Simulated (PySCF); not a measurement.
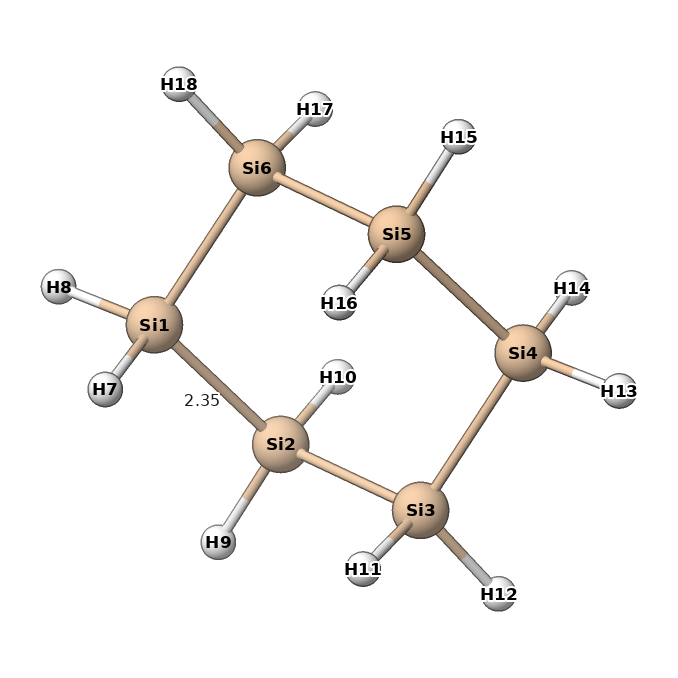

The numbers beside the sticks are distances in Å. Sticks don't show bond order. Computed geometry: PBE0-D3(BJ)/def2-SVP optimisation. No frequency run is at hand to confirm it as a minimum.

Which of the marked bonds are single, double, triple or aromatic?

Si1–Si2 single.

Give the structure as SMILES.

[SiH2]1[SiH2][SiH2][SiH2][SiH2][SiH2]1

Cost: the PBE0-D3(BJ)/def2-SVP geometry optimisation behind this (18 atoms in its input) took 2.4 min of wall time on one thread (processor not recorded).
